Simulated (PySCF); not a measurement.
## Electronic structure of C6H14OSi in real space

Input file:

```
{"job": {"xc": "PBE0", "basis": "6-31G*", "kind": "nmr", "pop": true}, "charge": 0, "multiplicity": 1}
C      3.364955     0.125932    -0.223116
O      2.267396    -0.482019     0.407293
C      1.060832     0.258520     0.328769
C      0.448337     0.307680    -1.080709
C     -1.058030     0.500598    -0.936923
C     -1.598023    -0.553293     0.039733
C     -3.013579    -0.231346     0.502744
Si    -0.257092    -0.627341     1.405583
H      3.526803     1.141995     0.160275
H      4.234892    -0.488299     0.004549
H      3.235798     0.177430    -1.310380
H      1.253191     1.287307     0.673455
H      0.648606    -0.649547    -1.568423
H      0.885344     1.101212    -1.691483
H     -1.253940     1.497616    -0.533545
H     -1.552277     0.432353    -1.908833
H     -1.628781    -1.513477    -0.486452
H     -3.036872     0.714271     1.039704
H     -3.382534    -1.008564     1.167646
H     -3.691404    -0.156686    -0.347129
H     -0.620199     0.163303     2.586579
H      0.156166    -1.978261     1.769813
```

Command:

```sh
OMP_NUM_THREADS=1 python ens_run.py task.json out
```

Geometry: GFN2-xTB.

Level of theory: PySCF, PBE0/6-31G*, SCF density, gas phase, non-relativistic.

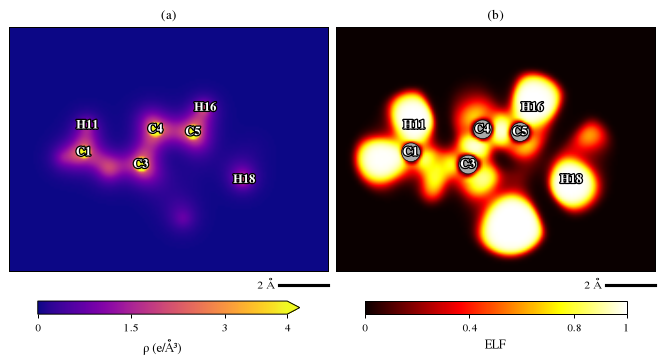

Figure 1. (a) total electron density; (b) ELF on the plane of atoms C3, C4 and C5. Grey discs cover the atomic cores in the ELF map.

**Describe what can be read from this map.**

- The plane passes through C and H nuclei.
- C–C (1.54 Å): ρ is about 1.6 e/Å³ halfway; the ELF peaks at about 0.95 between the atoms: a covalent bond.
- C–H (1.10 Å): ρ at the midpoint is about 2 e/Å³; the ELF climbs to about 1 towards the hydrogen, as it does in any bond to H: a covalent bond by its length.
- The ELF also peaks beside O2, away from the bonds: lone-pair regions.

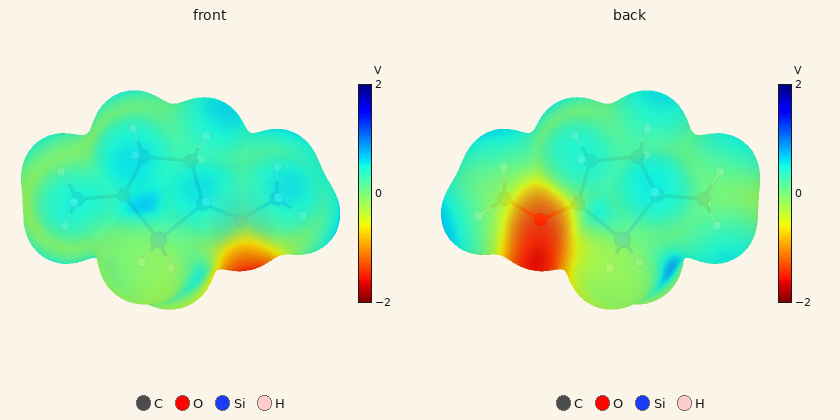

Figure 2. The electrostatic potential painted on the density surface at 0.002 e/bohr³, seen from the front and from behind; the colour scale runs from red (negative) to blue (positive).

**Where is the surface potential most negative and most positive?**

The most negative region (about −1.6 V) lies over O2, the most positive (about +0.7 V) over Si8 and H10. O2 is a likely acceptor of a hydrogen bond.

**How polar is the molecule by this calculation?**

Its dipole moment is 1.43 D.

The PBE0/6-31G* NMR shielding run behind this (22 atoms in its input) took 50 s on one thread of Intel Xeon Platinum 8259CL, with a peak memory of 0.77 GiB. The host was shared with other jobs.
